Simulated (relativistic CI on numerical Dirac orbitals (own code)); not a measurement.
**Relativistic CI calculation for Ni³⁺**

System: Ni³⁺.
Method: charge-transfer multiplet model of a cubic metal-ligand cluster with up to 2 ligand holes, Slater and spin-orbit integrals from Dirac-Coulomb-Breit ions, Slater integrals scaled by 0.9 (relativistic CI on numerical Dirac orbitals, in-house).

Key numbers:

- outcome: converged
- hardware: 1 CPU thread, shared host
- CPU time: 2.8 s

Input:
```
cluster ion=Ni3+ d7 ligand_holes=2 slater_scale=0.9
Delta=-0.5 Udd=6.6 Upd=8.4 tenDq=-0.5 tenDqL=0 Veg=1.52 Vt2g=-2.59 red=1
spectrum xps 2p T=300 lorentz=0.6 gauss=0.8
```

The run was one of a batch that the task file lists, launched with:
```bash
python <driver script> task.json out
```

The program writes its results to a structured record and prints no log; tables and figures of this report are taken from that record.

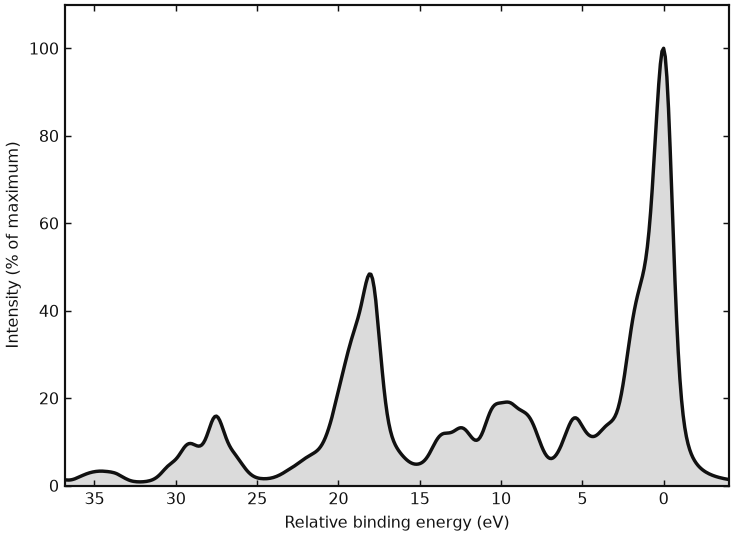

Figure 1. 2p photoemission of nominal Ni³⁺ (d⁷) with U_dd = 6.6, U_pd = 8.4, 10Dq = −0.5 (ligand 0), V(eg) = 1.52, V(t2g) = −2.59 eV, final-state hopping scaled by 1. Charge-transfer multiplet model of a cubic metal–ligand cluster, up to 2 ligand holes (L), atomic integrals computed for Dirac–Coulomb–Breit ions and scaled by 0.9, 300 K, Voigt broadening (Lorentzian 0.6 eV, Gaussian 0.8 eV). Energies are counted from the highest peak in the lower part of the range. Δ = −0.5 eV, below U_dd, on the charge-transfer side of the Zaanen–Sawatzky–Allen scheme. The ground state is 44 % d⁷, 49 % d⁸L and 7 % d⁹L², with 7.62 d electrons and S = 1.50. The main maxima lie at 0.0 eV (100), 5.4 eV (15), 9.6 eV (19), 12.5 eV (13), 18.1 eV (48), 27.5 eV (16) and 29.1 eV (10), heights in % of the largest. The features below about 15 eV belong to the 2p₃/₂ hole, those above mostly to the 2p₁/₂ hole.
